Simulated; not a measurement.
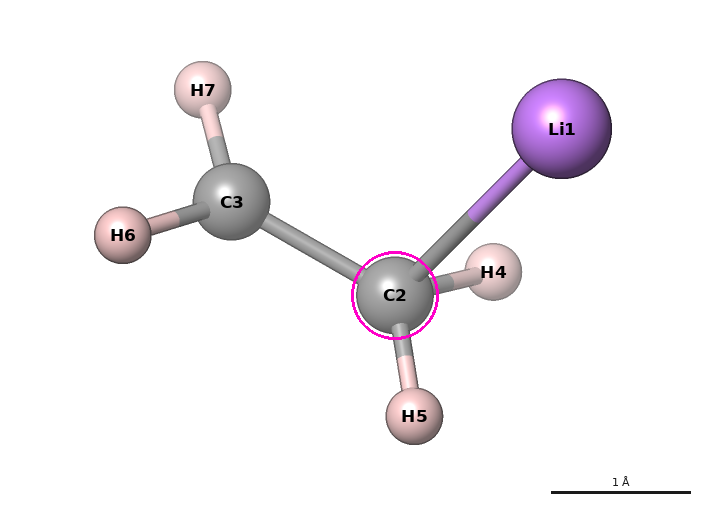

Figure made from data computed with an electronic-structure code.

Orthographic view. Atoms fade into the background with distance from the viewer. The species is neutral and a spin doublet. Geometry: atoms displaced at random (about 0.03 Å) from a stationary point of GFN2-xTB.

**Name the neighbours of the circled atom.**

The circled atom is C2; it is bonded to Li1, C3, H4, H5.

**Of C3 and H6, which is nearer the viewer?**

H6; the bond to C3 points away from the viewer, so it looks shorter than its 1.09 Å.

**Which atom is nearest the viewer?**

Li1, 1.2 Å in front of the mean position.

The CCSD(T)/def2-TZVPP run behind this (7 atoms in its input) took 81 s on 4 threads (processor not recorded). The program was a development build.
